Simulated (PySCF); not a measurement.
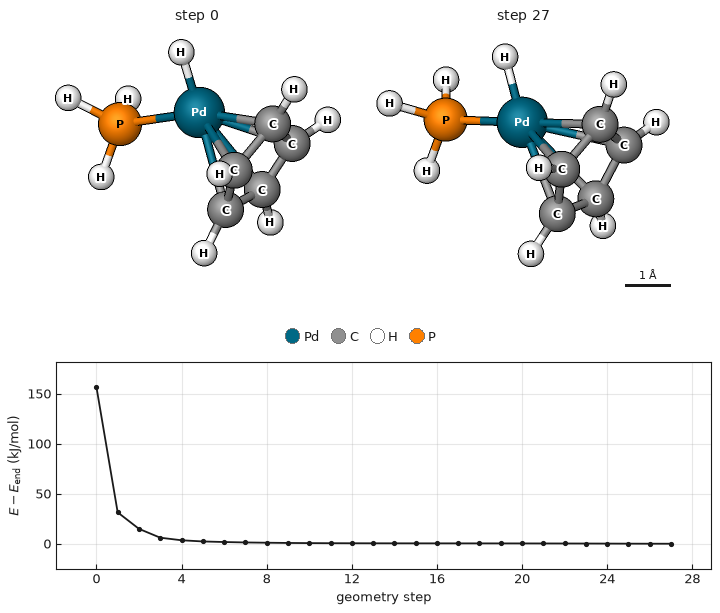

First and last geometry of a relaxation of C5H9PPd, with the history of the run. Style: ball-and-stick. Shown from a free direction.

The start comes from GFN2-xTB. Its atoms were then displaced at random by about 0.03 Å.

Method: PySCF 2.14.0, density-fitted response routines, PBE0-D3(BJ)/def2-SVP geometry optimisation, gas phase. 

> Read the history and describe the run.

It converged. An H atom moves most after the best rigid fit: 0.50 Å. Largest moves by element: H 0.50 Å, C 0.28 Å, Pd 0.26 Å, P 0.11 Å. Near-neighbour distances that change, for instance: C–Pd 2.078 → 2.237 Å, P–Pd 2.356 → 2.201 Å, C–Pd 2.217 → 2.363 Å, C–C 1.264 → 1.405 Å. Among the angles between lasting bonds that change: Pd–C–H 137.9° → 124.4°, C–C–H 136.4° → 126.8°, Pd–C–H 130.7° → 121.5°. Over 27 geometry steps the energy falls by 156.8 kJ/mol.

Time and hardware: the PBE0-D3(BJ)/def2-SVP geometry optimisation behind this (16 atoms in its input) took 15 min (wall time) on one thread of Intel Xeon at 2.5 GHz, with a peak memory of 0.7 GiB. The host was shared with other jobs.
